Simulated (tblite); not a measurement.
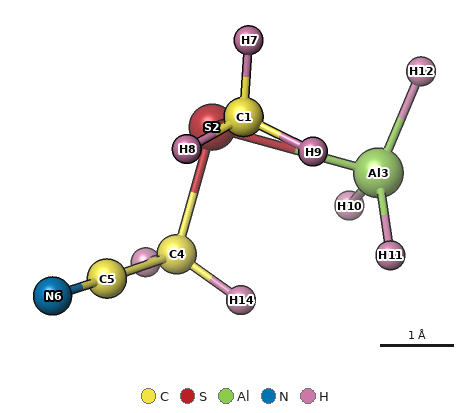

The input geometry (ball-and-stick view, seen at a tilt; atoms are numbered from 1 in the order of the input). Sticks mark near contacts.

## Molecular dynamics, with input and output: C₃H₈AlNS

The run: molecular dynamics of C₃H₈AlNS. Method and program: GFN2-xTB Langevin dynamics, gas phase (tblite 0.8.0).

Input
```
{"job": {"kind": "md", "xc": "GFN2-xTB", "basis": "xTB", "temperature": 600, "steps": 2000, "every": 50}, "charge": 0, "multiplicity": 1}
C     -0.630435     1.500096     0.126778
S     -0.023575     0.304599    -1.089793
Al     2.125092     0.084423     0.093345
C     -0.560525    -1.292680    -0.360499
C     -1.952846    -1.260220    -0.031018
N     -3.060956    -1.194077     0.241377
H     -0.565632     2.473634    -0.350402
H     -1.665469     1.273111     0.365803
H     -0.005569     1.482192     1.022074
H      2.551337    -1.180474    -0.729802
H      1.523291    -0.177968     1.532778
H      2.588013     1.538253    -0.246737
H     -0.367321    -2.044930    -1.127588
H      0.043918    -1.506431     0.531518
```

The first line tells a small driver script what to run in tblite; the rest is the geometry in Å.

Machine: 1 CPU thread, shared host.

Command:
```bash
OMP_NUM_THREADS=1 python <driver script> task.json out
```

Log
```
t/fs     T/K      E/eV
    0.0   464.8   -481.91172
   25.0   305.1   -481.50567
   50.0   309.2   -481.18126
   75.0   457.4   -481.36087
  100.0   421.5   -481.18317
  125.0   477.6   -481.24922
  150.0   460.3   -481.15655
  175.0   529.7   -481.11532
  200.0   752.7   -481.07083
  225.0   583.8   -480.78704
  250.0   854.7   -480.90130
  275.0   714.5   -480.82620
  300.0   468.6   -480.71466
  325.0   591.8   -480.84457
  350.0   578.7   -480.80173
  375.0   590.0   -481.14760
  400.0   628.5   -481.36562
  425.0   550.8   -481.01566
  450.0   697.3   -481.05498
  475.0   484.2   -481.02335
  500.0   518.5   -481.03046
  525.0   485.2   -480.71633
  550.0   439.5   -480.41422
  575.0   665.3   -480.67093
  600.0   669.0   -480.37207
  625.0   860.4   -480.69786
  650.0   841.8   -480.57005
  675.0   795.1   -480.81075
  700.0   698.1   -480.67739
  725.0   757.5   -480.66268
  750.0   687.9   -480.79278
  775.0   857.5   -481.19898
  800.0   769.7   -481.08166
  825.0   643.4   -480.89800
  850.0   526.0   -481.00055
  875.0   616.3   -481.02909
  900.0   736.3   -481.37333
  925.0   418.6   -480.92399
  950.0   555.7   -480.92496
  975.0   481.9   -481.00654
 1000.0   535.0   -480.98471
```

Trajectory as extended XYZ (Å, eV, eV/Å), 15 of the 41 frames kept, from step=0 to step=40
```
14
Properties=species:S:1:pos:R:3:forces:R:3 step=0 time_fs=0.0 energy=-481.91172 temperature=464.8
C    -0.6304    1.5001    0.1268    0.0006   0.0010  -0.0027
S    -0.0236    0.3046   -1.0898   -0.0014  -0.0002   0.0033
Al    2.1251    0.0844    0.0933   -0.0002  -0.0013   0.0003
C    -0.5605   -1.2927   -0.3605    0.0008   0.0028  -0.0025
C    -1.9528   -1.2602   -0.0310   -0.0030  -0.0001  -0.0023
N    -3.0610   -1.1941    0.2414    0.0023  -0.0011   0.0002
H    -0.5656    2.4736   -0.3504   -0.0014  -0.0011   0.0025
H    -1.6655    1.2731    0.3658    0.0016   0.0024   0.0011
H    -0.0056    1.4822    1.0221   -0.0019  -0.0010  -0.0017
H     2.5513   -1.1805   -0.7298    0.0019   0.0005   0.0008
H     1.5233   -0.1780    1.5328    0.0006   0.0010  -0.0009
H     2.5880    1.5383   -0.2467    0.0005  -0.0005   0.0002
H    -0.3673   -2.0449   -1.1276   -0.0029  -0.0026   0.0024
H     0.0439   -1.5064    0.5315    0.0023   0.0003  -0.0006
14
Properties=species:S:1:pos:R:3:forces:R:3 step=3 time_fs=75.0 energy=-481.36087 temperature=457.4
C    -0.8307    1.6125    0.0661    1.3961  -0.0382   0.8728
S    -0.1084    0.3443   -0.9969   -0.6171  -1.2407  -0.3813
Al    1.9074    0.1744    0.2042    0.8034   0.5758   0.1566
C    -0.8251   -1.3236   -0.4897   -0.0570  -0.5876  -0.2236
C    -2.1686   -1.2822   -0.0138    0.7822   0.0724  -0.7355
N    -3.2576   -1.4410    0.2548   -1.4129   0.1349   0.6183
H    -1.4248    2.1904   -0.6005   -0.1510   0.8631  -0.1959
H    -1.4340    1.2796    0.8871   -0.3406  -0.6089   0.1896
H     0.0689    2.1068    0.5505   -0.9466   0.0226  -0.7264
H     2.4658   -1.0306   -0.5166    0.1272  -0.5892  -0.3787
H     1.3899   -0.0995    1.6269   -0.3697   0.0755   0.3020
H     2.4258    1.6188   -0.2403   -0.2371  -0.1150   0.1381
H    -0.9067   -2.0289   -1.4009    0.6887   1.1413   1.1336
H    -0.2783   -1.7841    0.3693    0.3344   0.2940  -0.7696
14
Properties=species:S:1:pos:R:3:forces:R:3 step=6 time_fs=150.0 energy=-481.15655 temperature=460.3
C    -1.0112    1.3792    0.1249   -4.6380  -2.2023  -0.6103
S    -0.2951    0.3027   -1.1133    1.0295   0.8702  -0.2331
Al    1.7251    0.0989    0.5237   -0.5662   1.4438  -0.0741
C    -0.6725   -1.3893   -0.6999    0.8988  -0.8272   0.7150
C    -1.8390   -1.5210    0.0968   -2.0917  -0.7141   0.2946
N    -2.8521   -1.6673    0.6371    1.5975   0.3734  -0.5615
H    -1.5861    2.0840   -0.4759    0.3965   0.4642   0.2231
H    -1.8978    0.8090    0.7050    1.9943   0.8941  -0.9859
H    -0.3372    1.7668    0.7805    1.7976   1.0893   1.6076
H     2.5120   -0.9939   -0.2279   -0.0422  -0.2620  -0.0500
H     0.9956   -0.1295    1.9776    0.1617  -0.1216  -0.6832
H     1.8639    1.7227    0.0666    0.2004  -0.7924   0.3598
H    -0.7073   -1.8555   -1.6869   -0.3748  -0.3380   0.1863
H     0.1951   -1.8325   -0.1336   -0.3634   0.1225  -0.1883
14
Properties=species:S:1:pos:R:3:forces:R:3 step=9 time_fs=225.0 energy=-480.78704 temperature=583.8
C    -1.3879    1.1083    0.0322   -0.0949  -1.1206   1.1208
S    -0.1467    0.2571   -0.9747   -0.2173  -0.1905  -0.7108
Al    1.5576    0.0032    0.6009    0.2701  -0.7354  -0.0277
C    -0.5722   -1.5336   -1.0177   -0.7093  -0.9109   3.1744
C    -1.5836   -2.0191    0.0063   -0.1199   0.7448  -1.2892
N    -2.3095   -2.3779    0.8227    0.7741   0.3913  -0.8930
H    -1.3196    2.1542   -0.0627    0.7043   1.0812  -0.0095
H    -2.2455    0.8333   -0.4677   -2.2765  -0.4801  -1.2454
H    -1.6169    0.8016    1.0716    1.1307   0.0306  -0.2662
H     2.5717   -0.8047   -0.3490   -0.1796   0.2774   0.1698
H     0.7228   -0.8090    1.5966   -0.1219  -0.4264   0.3367
H     1.2932    1.4648    0.7905    0.5453   1.1656   0.2885
H    -0.5724   -1.9539   -2.0136   -0.4780   0.1701   0.0300
H     0.2295   -1.9900   -0.4012    0.7729   0.0030  -0.6786
14
Properties=species:S:1:pos:R:3:forces:R:3 step=11 time_fs=275.0 energy=-480.82620 temperature=714.5
C    -1.7392    0.7348   -0.1649   -0.8552   0.3577   1.8824
S    -0.2424    0.1428   -1.0060   -0.2306  -0.9963  -0.2831
Al    1.5900   -0.1042    0.7974   -0.8909   0.4489   0.5869
C    -0.5815   -1.7331   -1.1293    3.4124   0.3475  -2.1216
C    -1.3196   -2.2662   -0.1240   -0.0349   0.2630   0.5479
N    -2.0663   -2.7098    0.5887   -1.9712  -1.2963   2.1924
H    -1.6512    1.8422   -0.1018   -0.1956  -0.7039  -0.6912
H    -2.7957    0.3935   -0.4339    1.8042   0.3911  -0.4234
H    -1.6399    0.4643    0.9105    0.0591  -0.2326  -0.4485
H     2.8279   -0.6699   -0.0161   -0.2719   0.1834   0.0027
H     0.5330   -1.1809    1.4620    0.5498   0.3391  -0.1069
H     1.4811    1.5098    1.4144    0.1383  -1.0125  -0.5547
H    -1.1881   -1.8533   -2.0171    0.1696   0.0768  -0.6255
H     0.4207   -2.4063   -1.2202   -1.6833   1.8340   0.0427
14
Properties=species:S:1:pos:R:3:forces:R:3 step=14 time_fs=350.0 energy=-480.80173 temperature=578.7
C    -1.7708    0.3318    0.0593    0.3184   0.6188   2.1077
S    -0.3406   -0.0347   -1.0500   -1.5404   0.0201   0.4270
Al    1.6252   -0.1053    0.2911    0.8518   1.0539  -0.2404
C    -0.3895   -1.9166   -0.9140    1.3077   1.7304  -0.9554
C    -1.1544   -2.3876    0.1690   -0.8544  -0.1629  -1.4674
N    -2.0002   -2.8499    0.7758   -0.4065  -0.3556   1.1669
H    -2.0397    1.3835   -0.0382   -0.1016  -0.1918  -0.6114
H    -2.6637   -0.3122    0.1326    0.6495   0.1526  -1.0754
H    -1.3996    0.3037    1.1202    0.1801  -0.1625  -0.6874
H     2.6353   -0.5142   -0.8668   -0.3260  -0.3922   0.1262
H     0.8008   -1.1317    1.1030    0.2328  -0.0897   0.9137
H     1.8661    1.4576    0.5923   -0.3726  -0.4810   0.1976
H    -0.7218   -2.0014   -1.9743    0.1505  -1.3223   1.0378
H     0.6621   -2.1295   -0.6306   -0.0891  -0.4176  -0.9396
14
Properties=species:S:1:pos:R:3:forces:R:3 step=17 time_fs=425.0 energy=-481.01566 temperature=550.8
C    -1.3817    0.3926    0.4167    0.8448  -0.3262   1.2201
S    -0.4939   -0.2045   -1.0303   -0.1905   0.4877  -1.4927
Al    1.7048    0.1063    0.0019    0.8655  -0.9171  -0.1960
C    -0.1605   -1.9975   -0.9587   -1.5545  -0.9147   2.6970
C    -0.9834   -2.4601    0.1970    1.5851   0.3008  -1.5925
N    -1.5559   -2.8714    1.0853   -0.6761  -0.2231   0.7627
H    -0.9539    1.3692    0.5585    0.2592   0.6583  -0.0249
H    -2.4395    0.5230    0.3828   -0.6495  -0.4427  -0.5454
H    -1.0913   -0.1668    1.3167   -0.1903  -0.1082  -0.2200
H     2.5699   -0.4036   -1.3883   -0.6481   0.4828   0.6740
H     1.6697   -1.1890    1.0311   -0.1630   0.6178  -0.1379
H     1.5620    1.5450    0.6242   -0.0970  -0.0718  -0.2407
H    -0.4396   -2.7586   -1.7085    0.3868   1.1662  -0.4153
H     0.8699   -1.9787   -0.5834    0.2276  -0.7098  -0.4883
14
Properties=species:S:1:pos:R:3:forces:R:3 step=20 time_fs=500.0 energy=-481.03046 temperature=518.5
C    -1.1171    0.2104    0.8537    0.3020   3.2008  -0.9853
S    -0.3604    0.0131   -0.7862   -0.6511  -0.5962   0.3082
Al    1.9411    0.4576   -0.1088   -0.2473   0.7626   0.4227
C    -0.5580   -1.8522   -0.8961   -0.9043   0.4797   1.9600
C    -0.8499   -2.5383    0.3814   -0.8708  -2.4016   1.5201
N    -1.0871   -3.2896    1.2597    0.8913   3.0376  -3.0508
H    -0.8995    1.2916    1.1109    0.0215  -0.8155  -0.1714
H    -2.1820    0.2348    0.7058   -0.2813  -0.9014   0.4073
H    -0.5850   -0.3514    1.5639   -0.1070  -1.0004   0.7826
H     2.4824   -0.9647   -0.2387    0.2060  -0.3917  -0.5262
H     1.6606    0.7535    1.3783   -0.0235   0.0828   0.3224
H     1.8996    1.7961   -0.9723    0.2193  -0.3889  -0.1599
H    -1.2912   -2.0798   -1.6581   -0.0423  -0.1190  -0.0305
H     0.4329   -2.0934   -1.1181    1.4877  -0.9489  -0.7992
14
Properties=species:S:1:pos:R:3:forces:R:3 step=23 time_fs=575.0 energy=-480.67093 temperature=665.3
C    -1.1459    0.2431    1.0036    0.3048   2.9904  -0.5062
S    -0.2519   -0.0386   -0.5969    0.0789   0.0243   1.0288
Al    2.3008    0.3706   -0.0401   -0.5014  -0.4067   0.2744
C    -0.8642   -1.7009   -0.9572    1.6758  -2.4879  -1.2934
C    -1.1586   -2.5574    0.1376    0.1145   0.2563   2.1465
N    -1.2928   -3.0628    1.1655   -0.0803   0.0896  -1.1627
H    -1.3718    1.3614    0.8088    0.0039  -1.3381   0.5577
H    -2.1359   -0.2267    1.1735    1.2876  -0.1530  -0.1263
H    -0.3611    0.2965    1.7931   -1.0111  -0.7746  -0.3002
H     2.4783   -0.9839    0.6815    0.0118  -0.0018   0.4101
H     2.3092    1.7505    0.7974   -0.1162  -0.3419  -0.4041
H     2.3477    0.0705   -1.5448    0.2920   0.4610  -0.5198
H    -1.7200   -1.4833   -1.5237   -1.3282  -0.0836  -0.8889
H    -0.1691   -2.4139   -1.6009   -0.7321   1.7659   0.7841
14
Properties=species:S:1:pos:R:3:forces:R:3 step=26 time_fs=650.0 energy=-480.57005 temperature=841.8
C    -1.0701    0.5665    0.9265   -0.1310   0.0393   1.9532
S     0.0254    0.2463   -0.4463   -2.3960  -1.0464  -1.4923
Al    2.1881    0.0706    0.1636    1.8377   0.4427   1.5334
C    -0.7331   -1.4388   -1.0288   -0.3133   2.1786  -3.0989
C    -1.2209   -2.0287    0.1006    0.3301  -0.7125  -0.3414
N    -1.5408   -2.6369    0.9936   -0.9852  -1.1575   2.2054
H    -0.4632    1.3525    1.3330    0.1534   0.7826   0.7912
H    -2.0667    1.0225    0.7687    0.5667  -0.7217  -0.5002
H    -1.0980   -0.2263    1.7559   -0.0433   0.8199  -1.4508
H     1.9094   -0.8408    1.5666    0.0548   0.2279  -0.9353
H     2.8142    1.6004    0.6521   -0.7014  -0.8579  -0.4911
H     2.4740   -0.3152   -1.3631   -0.0433  -0.1958   0.1971
H    -1.5634   -1.3583   -1.8435    0.9950   0.5736   1.3607
H     0.0361   -1.9582   -1.5721    0.6759  -0.3729   0.2689
14
Properties=species:S:1:pos:R:3:forces:R:3 step=29 time_fs=725.0 energy=-480.66268 temperature=757.5
C    -0.7041    0.7713    1.0642    0.5961   0.7085  -0.5734
S    -0.0782    0.2850   -0.6615    0.7100   2.9130   1.3598
Al    2.2453    0.0292    0.3345   -0.7182  -3.3883  -1.0449
C    -0.6495   -1.3368   -1.0337   -0.6368  -0.5037   2.3216
C    -1.1149   -2.0303    0.1525   -1.3159  -2.7854   2.1349
N    -1.6274   -2.6367    1.0247    1.9433   2.3690  -3.0127
H     0.2958    1.1308    1.5352   -1.8596  -0.3389  -0.3365
H    -1.5711    1.5377    1.0752    1.7354  -1.1190  -0.3204
H    -1.0475   -0.1626    1.4822    0.0470   0.0191   0.3860
H     1.7114   -1.3312    1.1994    0.2090   0.8592  -0.2442
H     2.3939    1.3255    0.8796    0.2390   2.2388   0.9867
H     2.9034   -0.3862   -1.0431   -0.0298   0.1861   0.1066
H    -1.4832   -1.1661   -1.6127   -2.4950   0.2216  -1.3949
H     0.0458   -1.7126   -1.7128    1.5755  -1.3800  -0.3687
14
Properties=species:S:1:pos:R:3:forces:R:3 step=31 time_fs=775.0 energy=-481.19898 temperature=857.5
C    -0.6575    0.6371    1.2957    1.3681  -1.6431  -0.4887
S    -0.0823    0.3590   -0.4662    0.5509   0.2727   0.5473
Al    2.2311    0.0612    0.4634    0.4937   1.2899  -0.5990
C    -0.3819   -1.3865   -0.8435   -1.1530  -0.3359  -2.3997
C    -1.1204   -2.0799    0.1223    1.1648   0.6988  -0.8584
N    -1.6617   -2.7183    0.8699   -1.6264  -1.5487   2.0868
H     0.1801    0.8159    2.0138   -0.5077   0.0272  -0.7613
H    -1.2796    1.4306    1.0775   -1.1024   1.8745   0.3911
H    -1.2455   -0.2105    1.6123   -0.0561  -0.2506   0.0751
H     1.7500   -1.1522    1.2287   -0.1928  -0.5124   0.4473
H     2.1076    1.6238    1.0920    0.1325  -0.8039  -0.2399
H     3.2634   -0.1949   -0.7807   -0.6107   0.0616   0.4063
H    -1.0510   -1.5017   -1.7929    0.8188   0.7629   1.0753
H     0.4926   -1.9580   -1.1272    0.7202   0.1068   0.3177
14
Properties=species:S:1:pos:R:3:forces:R:3 step=34 time_fs=850.0 energy=-481.00055 temperature=526.0
C    -0.6159    0.6995    1.2917    0.5286  -0.5171   1.1242
S     0.0525    0.2519   -0.2836   -0.1961   1.8708  -1.7433
Al    2.2866   -0.1725    0.5810    0.7596  -0.8863  -0.2383
C     0.1223   -1.4622   -0.1061    0.6090  -1.1922   0.0665
C    -1.1323   -2.1236   -0.0464    2.4048   0.8851   0.2498
N    -2.0397   -2.6958    0.2879   -2.6741  -1.3807   0.3713
H    -0.0729   -0.0152    1.9886   -0.6482   1.1686  -0.0802
H    -0.3938    1.7711    1.4786   -0.2839  -0.8407   0.0687
H    -1.6754    0.4501    1.2675    0.0312   0.3253   0.2759
H     2.3264   -1.1397    1.7825   -0.2528  -0.0056   0.6256
H     2.2602    1.2879    0.8069    0.4158   1.2206   0.2772
H     2.7953   -1.0856   -0.6021   -0.0246   0.4250  -0.2860
H     0.7457   -1.7832   -0.9241    0.0215  -0.5198  -0.7850
H     0.7993   -1.6353    0.7710   -0.6908  -0.5530   0.0736
14
Properties=species:S:1:pos:R:3:forces:R:3 step=37 time_fs=925.0 energy=-480.92399 temperature=418.6
C    -0.9760    0.7429    1.0451    0.8268  -0.2562   0.2367
S     0.1861    0.0898   -0.2759   -0.0478   0.3236  -0.2026
Al    2.5620    0.2468    0.7493   -0.4317  -1.4150   0.6620
C     0.1180   -1.7142   -0.0819    1.0329  -0.4520  -0.0570
C    -1.1907   -2.1262   -0.3992   -2.4591  -1.2515  -0.2248
N    -2.2993   -2.4605   -0.3833    1.5534   0.5787  -0.3883
H    -0.1735    1.0202    1.7712   -1.1664  -0.5733   0.3736
H    -1.3514    1.7306    0.7060   -0.2047  -1.0626  -0.1247
H    -1.7694   -0.0459    1.3398    1.4715   1.5652  -0.4499
H     2.1286   -0.4135    2.2510   -0.0061   0.5990  -0.7552
H     2.5426    1.6312    0.1976    0.0674   1.0530   0.0388
H     3.4070   -0.7746   -0.0656   -0.0779  -0.0772  -0.1084
H     1.0046   -2.2507   -0.5287   -0.9926   0.7824  -0.2494
H     0.1646   -2.0059    0.9467    0.4343   0.1860   1.2491
14
Properties=species:S:1:pos:R:3:forces:R:3 step=40 time_fs=1000.0 energy=-480.98471 temperature=535.0
C    -0.7690    0.6756    1.1927    1.0360   0.4106   1.5653
S     0.2927    0.0064   -0.0445    0.6448   0.0986  -2.6185
Al    2.5623    0.3275    0.6874    0.9297  -0.7608  -1.1606
C    -0.0329   -1.7939    0.0833   -0.6636   1.9842   3.3016
C    -1.2848   -2.1441   -0.4050   -2.4377  -0.9624  -0.4647
N    -2.3549   -2.4718   -0.6802    0.9727   0.4186   0.0363
H    -0.2214    0.3130    2.0885   -1.2269   0.2277   0.2386
H    -0.6955    1.7712    1.2241    0.0535  -0.3344  -0.3776
H    -1.7864    0.3818    1.0412   -0.3513  -0.3138   0.2080
H     2.3495    0.0705    2.1439   -0.2366  -0.1759   0.9131
H     2.3496    1.7424    0.1004    0.2060   0.3617  -0.0608
H     3.4459   -0.9241   -0.1633   -0.7828   0.8407   0.4754
H     0.7392   -2.3756   -0.2232    2.3255  -1.3541  -1.5179
H     0.0115   -1.8762    1.2071   -0.4692  -0.4406  -0.5382
```

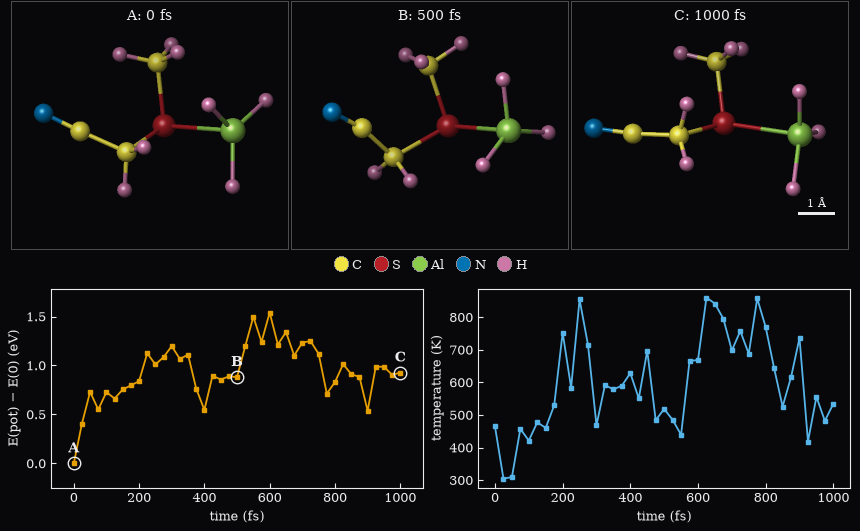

Frames of the molecular dynamics (ball-and-stick, seen at a tilt) above the curves, on which the letters mark them. The trajectory kept here has 41 frames over 1000 fs. The temperature starts at 465 K, ranges from 305 to 860 K and averages 646 K over the second half. The potential energy ends 0.927 eV above its first value. After an unweighted best fit of the last frame on the first, the root-mean-square displacement is 1.67 Å, and H11 has moved furthest (3.25 Å).

Summary

- outcome: finished
- mean temperature over the second half: 646 K
- trajectory: 41 frames kept, 1000 fs
- wall time: 40 s
- peak memory: 0.18 GiB

Hardware: one thread of Intel Xeon at 2.5 GHz. The machine was shared with other jobs.
